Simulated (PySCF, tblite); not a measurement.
# C₄H₇FGeO₂: geometry, infrared bands and NMR shifts

Aim: predict the infrared bands and NMR shifts of C₄H₇FGeO₂ (`O=C(O)[C@@]1([GeH3])C[C@H]1F`).

Computed with tblite 0.8.0 and PySCF 2.14.0, with density-fitted response routines of our own, on a single molecule in the gas phase. Atoms are numbered from 0 throughout.

## (1) Starting geometry

15 atoms, charge 0, multiplicity 1; geometry from: force field or distance geometry start.

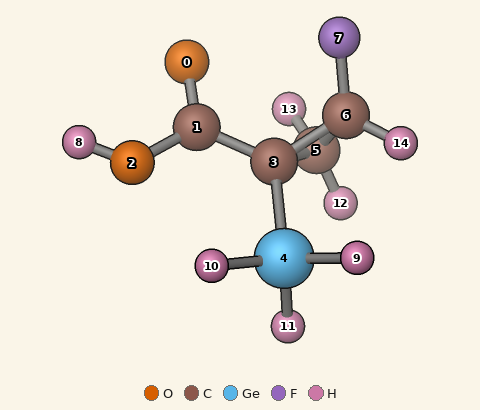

The starting geometry (oxygen orange, carbon brown, germanium blue, fluorine purple, hydrogen pink), atoms numbered; sticks join atoms by distance.

## (2) Geometry optimisation with GFN2-xTB

What the job is given:

```
{"job": {"kind": "relax", "xc": "GFN2-xTB", "basis": "xTB"}, "charge": 0, "multiplicity": 1}
O      1.753900    -1.274600     1.087900
C      1.148900    -0.152900     0.870000
O      1.666800     1.004900     1.468700
C     -0.048200    -0.129900     0.014400
Ge    -0.899100     1.577000    -0.248200
C      0.118600    -1.069400    -1.179100
C     -0.936200    -1.306600    -0.166500
F     -0.832100    -2.310400     0.768200
H      2.465200     1.047400     2.049700
H     -2.440100     1.430300    -0.135200
H     -0.395900     2.496000     0.900400
H     -0.530100     2.180100    -1.615600
H     -0.086900    -0.607600    -2.152200
H      0.990400    -1.764600    -1.127800
H     -1.979700    -1.111600    -0.556500
```

The run is started by

```bash
$ OMP_NUM_THREADS=1 python probes_run.py task.json out
```

The driver reads the jobs from task.json and runs them one after another.

The program printed:

```text
step      E/eV     max force
  0    -730.98527    6.321
  1    -731.35085    6.292
  2    -731.62363    1.448
  3    -731.73806    1.019
  4    -731.88478    0.692
  5    -731.92107    0.569
  6    -731.96529    0.348
  7    -731.98039    0.432
  8    -732.00168    0.347
  9    -732.01230    0.203
 10    -732.01879    0.177
 11    -732.02205    0.166
 12    -732.02580    0.155
 13    -732.03025    0.171
 14    -732.03501    0.183
 15    -732.03846    0.127
 16    -732.04045    0.091
 17    -732.04186    0.091
 18    -732.04340    0.113
 19    -732.04536    0.127
 20    -732.04755    0.119
 21    -732.04946    0.096
 22    -732.05088    0.085
 23    -732.05220    0.101
 24    -732.05398    0.134
 25    -732.05632    0.140
 26    -732.05874    0.110
 27    -732.06057    0.099
 28    -732.06181    0.086
 29    -732.06297    0.114
 30    -732.06445    0.113
 31    -732.06605    0.107
 32    -732.06735    0.110
 33    -732.06835    0.092
 34    -732.06933    0.086
 35    -732.07064    0.100
 36    -732.07234    0.106
 37    -732.07411    0.107
 38    -732.07570    0.118
 39    -732.07737    0.123
 40    -732.07972    0.164
 41    -732.08340    0.199
 42    -732.08820    0.183
 43    -732.09246    0.151
 44    -732.09465    0.146
 45    -732.09376    0.426
 46    -732.09698    0.085
 47    -732.09780    0.076
 48    -732.10010    0.128
 49    -732.10145    0.106
 50    -732.10329    0.104
 51    -732.10527    0.102
 52    -732.10792    0.112
 53    -732.11128    0.148
 54    -732.11568    0.232
 55    -732.12083    0.256
 56    -732.12318    0.549
 57    -732.12990    0.135
 58    -732.13285    0.132
 59    -732.13547    0.128
 60    -732.13751    0.140
 61    -732.14044    0.134
 62    -732.14264    0.113
 63    -732.14534    0.149
 64    -732.14789    0.138
 65    -732.14946    0.165
 66    -732.15167    0.136
 67    -732.15313    0.091
 68    -732.15427    0.065
 69    -732.15518    0.077
 70    -732.15663    0.114
 71    -732.15825    0.125
 72    -732.16022    0.099
 73    -732.16206    0.113
 74    -732.16370    0.093
 75    -732.16511    0.105
 76    -732.16649    0.106
 77    -732.16816    0.119
 78    -732.17029    0.125
 79    -732.17262    0.131
 80    -732.17484    0.119
 81    -732.17692    0.131
 82    -732.17867    0.101
 83    -732.17981    0.085
 84    -732.18050    0.058
 85    -732.18079    0.041
 86    -732.18101    0.047
 87    -732.18127    0.045
 88    -732.18159    0.050
 89    -732.18185    0.052
 90    -732.18214    0.041
 91    -732.18251    0.039
 92    -732.18291    0.039
 93    -732.18320    0.035
 94    -732.18338    0.035
 95    -732.18353    0.026
 96    -732.18370    0.030
 97    -732.18388    0.038
 98    -732.18404    0.033
 99    -732.18417    0.025
100    -732.18426    0.041
101    -732.18432    0.016
102    -732.18435    0.018
103    -732.18436    0.010
104    -732.18437    0.008
```

Relaxation path: (not every step is listed)

| step | energy from step 0 (eV) | largest force (eV/Å) |
| --- | --- | --- |
| 0 | 0.0000 | 6.3211 |
| 1 | -0.3656 | 6.2917 |
| 2 | -0.6384 | 1.4482 |
| 3 | -0.7528 | 1.0193 |
| 4 | -0.8995 | 0.6919 |
| 5 | -0.9358 | 0.5691 |
| 6 | -0.9800 | 0.3479 |
| 7 | -0.9951 | 0.4317 |
| 8 | -1.0164 | 0.3468 |
| 17 | -1.0566 | 0.0913 |
| 26 | -1.0735 | 0.1099 |
| 35 | -1.0854 | 0.0997 |
| 44 | -1.1094 | 0.1456 |
| 53 | -1.1260 | 0.1485 |
| 62 | -1.1574 | 0.1135 |
| 71 | -1.1730 | 0.1250 |
| 80 | -1.1896 | 0.1188 |
| 89 | -1.1966 | 0.0524 |
| 98 | -1.1988 | 0.0329 |
| 99 | -1.1989 | 0.0250 |
| 100 | -1.1990 | 0.0409 |
| 101 | -1.1990 | 0.0156 |
| 102 | -1.1991 | 0.0182 |
| 103 | -1.1991 | 0.0105 |
| 104 | -1.1991 | 0.0077 |

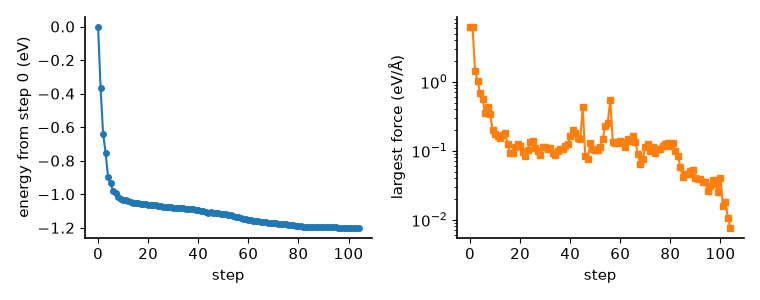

Energy and largest force along the relaxation.

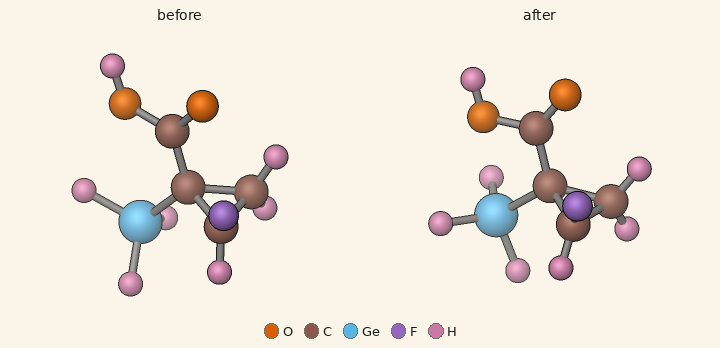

The geometry before (left) and after (right).

Distances of close pairs at the start and the end, largest changes first:

| bond | before (Å) | after (Å) | change (Å) |
| --- | --- | --- | --- |
| O0–C1 | 1.293 | 1.198 | -0.095 |
| Ge4–H10 | 1.555 | 1.488 | -0.067 |
| C1–O2 | 1.403 | 1.351 | -0.052 |
| Ge4–H9 | 1.552 | 1.501 | -0.051 |
| Ge4–H11 | 1.539 | 1.489 | -0.050 |
| C6–H14 | 1.131 | 1.086 | -0.045 |
| C5–H13 | 1.116 | 1.081 | -0.035 |
| C3–Ge4 | 1.925 | 1.960 | +0.035 |

The final coordinates are the input of the step that follows.

## (3) Vibrational analysis with GFN2-xTB

What the job is given:

```
{"job": {"kind": "ir", "xc": "GFN2-xTB", "basis": "xTB"}, "charge": 0, "multiplicity": 1}
O      2.111250    -1.012725     0.744743
C      1.273622    -0.157369     0.694184
O      1.376139     1.006739     1.372068
C      0.030330    -0.140973    -0.101037
Ge    -0.723909     1.664191    -0.221608
C     -0.093714    -1.188466    -1.186984
C     -0.908631    -1.315990     0.037913
F     -0.616827    -2.293829     0.930536
H      2.184097     1.026748     1.906938
H     -1.883067     1.592646    -1.172856
H     -1.222161     2.123711     1.102854
H      0.283431     2.620600    -0.758724
H     -0.581757    -0.918594    -2.111953
H      0.745919    -1.862334    -1.283505
H     -1.979137    -1.136365     0.025520
```

The program printed:

```text
mode    cm-1     km/mol
  1      56.8      3.70
  2     117.7      1.38
  3     136.9      0.95
  4     160.8      1.76
  5     187.2      0.74
  6     212.6      2.08
  7     314.2     13.59
  8     399.0      2.45
  9     434.7      7.27
 10     461.7     56.11
 11     530.3     94.23
 12     549.5     45.23
 13     608.6     80.03
 14     647.5     39.67
 15     728.5     82.45
 16     770.7    296.83
 17     829.9      9.83
 18     842.9    120.80
 19     851.6     57.54
 20     859.1     68.45
 21     922.8      6.71
 22     999.0     62.62
 23    1046.4      0.68
 24    1071.1      8.31
 25    1095.0    245.31
 26    1116.4    106.24
 27    1143.4     60.69
 28    1208.5     66.78
 29    1275.2     83.72
 30    1359.1     62.58
 31    1441.2     56.77
 32    1800.6    494.90
 33    1991.0    185.46
 34    2086.8    343.99
 35    2122.9    395.62
 36    3005.9     22.02
 37    3070.8      8.63
 38    3097.6      5.52
 39    3454.9     34.54
```

Which atoms move in the most intense modes:

| cm⁻¹ | km/mol | atoms |
| --- | --- | --- |
| 771 | 296.8 | H10 33 %, H11 30 %, H9 26 % |
| 843 | 120.8 | H11 42 %, H10 30 %, H9 15 % |
| 1095 | 245.3 | C1 28 %, O2 21 %, C3 18 % |
| 1116 | 106.2 | H8 34 %, C3 18 %, H14 13 %, O2 12 % |
| 1801 | 494.9 | C1 63 %, O0 35 % |
| 1991 | 185.5 | H9 77 %, H11 13 %, H10 10 % |
| 2087 | 344.0 | H11 50 %, H10 27 %, H9 22 % |
| 2123 | 395.6 | H10 62 %, H11 37 % |

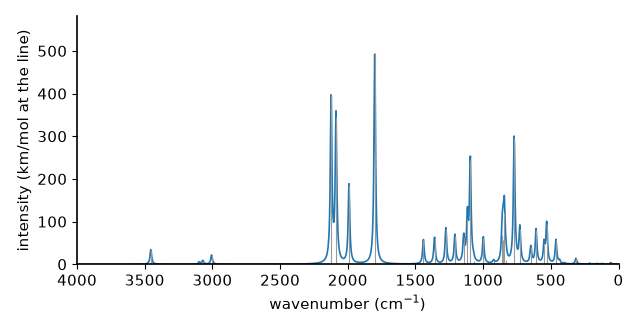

The infrared spectrum from these modes, unscaled. Lines are broadened to a width of 14 cm⁻¹ (Lorentzian).

## (4) NMR shieldings: PBE0/pcSseg-1

Settings changed since step 3:

```diff
@@ -1,2 +1,2 @@
-{"job": {"kind": "ir", "xc": "GFN2-xTB", "basis": "xTB"}, "charge": 0, "multiplicity": 1}
+{"job": {"kind": "nmr", "xc": "PBE0", "basis": "pcSseg-1"}, "charge": 0, "multiplicity": 1}
 O      2.111250    -1.012725     0.744743
```

Level: GIAO PBE0/pcSseg-1 NMR shielding, non-relativistic, gas phase.

The program printed:

```text
coarse grid: 61104 points
cycle   1  E = -2482.7361205565  dE =  7.992e-01  |g| = 1.284e+00  |ddm| = 3.707e+00
cycle   2  E = -2482.3529093437  dE =  3.832e-01  |g| = 1.912e+00  |ddm| = 2.254e+00
cycle   3  E = -2482.9122559804  dE = -5.593e-01  |g| = 4.391e-01  |ddm| = 1.770e+00
cycle   4  E = -2482.9448617125  dE = -3.261e-02  |g| = 1.089e-01  |ddm| = 3.595e-01
cycle   5  E = -2482.9465968796  dE = -1.735e-03  |g| = 3.502e-02  |ddm| = 7.682e-02
cycle   6  E = -2482.9467862923  dE = -1.894e-04  |g| = 8.146e-03  |ddm| = 2.662e-02
cycle   7  E = -2482.9467976125  dE = -1.132e-05  |g| = 1.739e-03  |ddm| = 7.635e-03
cycle   8  E = -2482.9467982116  dE = -5.991e-07  |g| = 5.965e-04  |ddm| = 1.890e-03
final grid: 129496 points
cycle   9  E = -2482.9468199343  dE = -3.216e-08  |g| = 8.332e-04  |ddm| = 2.989e-03
cycle  10  E = -2482.9468197352  dE =  1.990e-07  |g| = 1.349e-03  |ddm| = 1.562e-03
cycle  11  E = -2482.9468200571  dE = -3.218e-07  |g| = 1.937e-04  |ddm| = 9.830e-04
cycle  12  E = -2482.9468200641  dE = -7.017e-09  |g| = 1.800e-05  |ddm| = 1.579e-04
cycle  13  E = -2482.9468200641  dE = -5.411e-11  |g| = 8.668e-06  |ddm| = 1.991e-05
converged SCF energy = -2482.9468200641

GIAO shielding tensors (ppm)
atom      isotropic    diamagn.    paramagn.     s11        s22        s33       span
  0 O      -85.722     401.683    -487.405   -330.761   -217.809    291.403    622.164
  1 C       13.444     245.633    -232.189    -92.190     59.060     73.463    165.653
  2 O      114.750     393.819    -279.069    -24.793    123.155    245.888    270.682
  3 C      169.618     261.324     -91.706    137.319    149.713    221.824     84.505
  4 Ge    1534.491    2753.780   -1219.289   1462.695   1482.257   1658.520    195.825
  5 C      167.019     251.640     -84.621    141.402    162.888    196.766     55.364
  6 C      107.210     242.914    -135.705     59.240     86.061    176.328    117.088
  7 F      405.910     469.833     -63.923    383.357    386.732    447.643     64.286
  8 H       25.652      30.262      -4.610     19.614     21.935     35.405     15.790
  9 H       28.702      29.198      -0.496     21.283     24.420     40.404     19.121
 10 H       27.507      28.774      -1.267     20.925     22.655     38.942     18.017
 11 H       27.686      28.544      -0.859     20.945     22.837     39.274     18.330
 12 H       30.718      30.976      -0.259     24.292     28.333     39.528     15.236
 13 H       29.606      30.672      -1.065     24.251     27.444     37.124     12.872
 14 H       27.044      30.419      -3.375     21.152     28.293     31.687     10.534
```

Run time: 40 s. Hardware: 1 thread of Arm Neoverse V1, shared host; peak memory 0.81 GiB.

Shifts follow as δ = σ(reference) − σ, with reference shieldings (ppm) from runs at the same level and on the same kind of geometry: ¹H TMS 31.72, ¹³C TMS 186.9, ¹⁹F CFCl3 170.9, ¹⁷O H2O 336.1, ⁷³Ge GeMe4 1331. The references are single molecules in the gas phase, so shifts against H2O, NH3, PH3, H3PO4 or CFCl3 are not on the usual liquid scales and can be off by tens of ppm. Atoms listed in one row are averaged.

| atoms | environment | σ (ppm) | δ (ppm) |
| --- | --- | --- | --- |
| C1 | carboxylic acid carbon | 13.4 | 173.5 |
| C6 | three-membered-ring carbon bearing a halogen | 107.2 | 79.7 |
| C5 | three-membered-ring carbon | 167.0 | 19.9 |
| C3 | three-membered-ring carbon | 169.6 | 17.3 |
| H8 | hydrogen on an acid hydroxyl oxygen | 25.65 | 6.07 |
| H14 | hydrogen on a three-membered-ring carbon bearing a halogen | 27.04 | 4.67 |
| H9, H10, H11 | hydrogen on a germanium bonded to C | 27.97 | 3.75 |
| H13 | hydrogen on a three-membered-ring carbon | 29.61 | 2.11 |
| H12 | hydrogen on a three-membered-ring carbon | 30.72 | 1.00 |
| O0 | carbonyl oxygen | -85.7 | 421.8 |
| O2 | acid hydroxyl oxygen | 114.8 | 221.3 |
| Ge4 | germanium bonded to C, 3 H | 1534 | -204 |
| F7 | fluorine on an sp3 carbon | 405.9 | -235.0 |

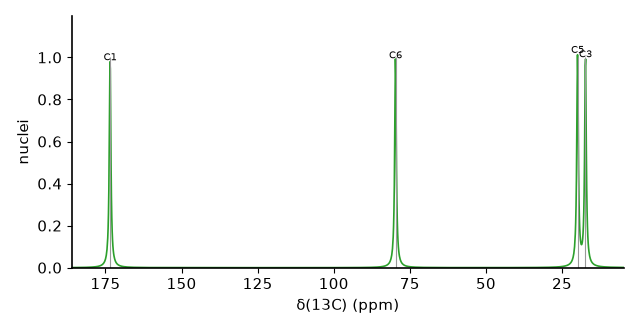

¹³C lines at the computed shifts, without couplings. Lines are broadened to a width of 0.62 ppm (Lorentzian).

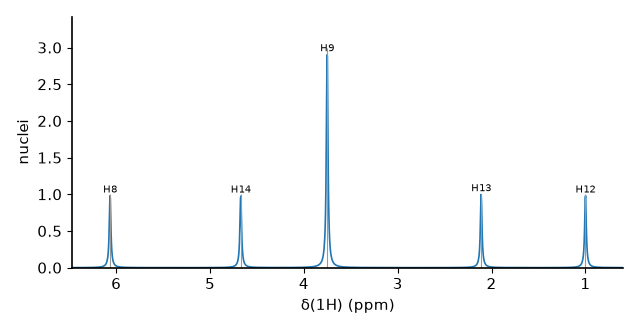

¹H lines at the computed shifts, without couplings. Lines are broadened to a width of 0.02 ppm (Lorentzian).

The run also stored atomic charges by several schemes (e):

| atoms | Mulliken | IAO | Hirshfeld | ESP fit |
| --- | --- | --- | --- | --- |
| O0 | -0.39 | -0.45 | -0.26 | -0.50 |
| C1 | 0.63 | 0.54 | 0.20 | 0.65 |
| O2 | -0.38 | -0.48 | -0.15 | -0.56 |
| C3 | -0.83 | -0.32 | -0.10 | -0.13 |
| Ge4 | 0.44 | 0.51 | 0.29 | 0.23 |
| C5 | -0.10 | -0.29 | -0.09 | -0.36 |
| C6 | 0.28 | 0.19 | 0.06 | 0.13 |
| F7 | -0.29 | -0.29 | -0.10 | -0.19 |

IAO charges:

O0 -0.45; C1 0.54; O2 -0.48; C3 -0.32; Ge4 0.51; C5 -0.29; C6 0.19; F7 -0.29; H8 0.38; H9 -0.11; H10 -0.08; H11 -0.08; H12 0.16; H13 0.18; H14 0.15

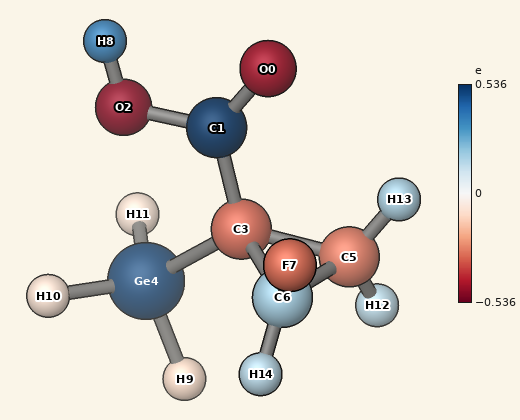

IAO charges, as colours on the atoms.

Mayer bond orders: O0–C1 2.01, C1–O2 1.11, C1–C3 0.93, C3–Ge4 0.75, C3–C5 0.91, C5–C6 0.97, C6–F7 0.95, C6–C3 0.87.

Ring of atoms C3, C5, C6: NICS(0) -39.6, NICS(1) -7.9, NICS(1)zz -19.6 ppm (means of both faces; NICS(1) differs between them: -10.1 and -5.6).

The two faces differ (NICS(1)zz -23.8 and -15.3 ppm).

In rings of three or four atoms NICS is ruled by the nearby σ bonds, so it says little on aromaticity.

## (5) What came out

| quantity | value |
| --- | --- |
| strongest single infrared mode (GFN2-xTB) | 1801 cm⁻¹, 495 km/mol |
| zero-point energy (GFN2-xTB) | 61.5 kcal/mol |
| ¹³C shifts against TMS (PBE0/pcSseg-1) | 173.5, 79.7, 19.9, 17.3 ppm |
| ¹H shifts against TMS (PBE0/pcSseg-1, means over atoms taken as alike) | 6.07, 4.67, 3.75, 2.11, 1.00 ppm |
| ¹⁷O shifts against H2O (PBE0/pcSseg-1) | 421.8, 221.3 ppm |
| ⁷³Ge shifts against GeMe4 (PBE0/pcSseg-1) | -204 ppm |
| ¹⁹F shifts against CFCl3 (PBE0/pcSseg-1) | -235.0 ppm |

What this shows: Over 104 steps the energy fell by 1.199 eV; of the close pairs, O0–C1 changed most, 1.293 to 1.198 Å. No mode is imaginary among the 39: a minimum at this level. The strongest single mode, at 1801 cm⁻¹, moves mainly C1 and O0. Unscaled tight-binding wavenumbers are off by several per cent, some by more. Its intensities can rank the bands wrongly. The most deshielded carbon is C1 (carboxylic acid carbon), at 173.5 ppm: it is a carbonyl in resonance with an O or N lone pair, the region of acids, esters and amides. At PBE0/pcSseg-1: The widest tensor belongs to O0: span 622 ppm, with a paramagnetic part of -487 ppm. Spin-orbit coupling is left out, which matters for shieldings and couplings at and beside the heavy atoms.
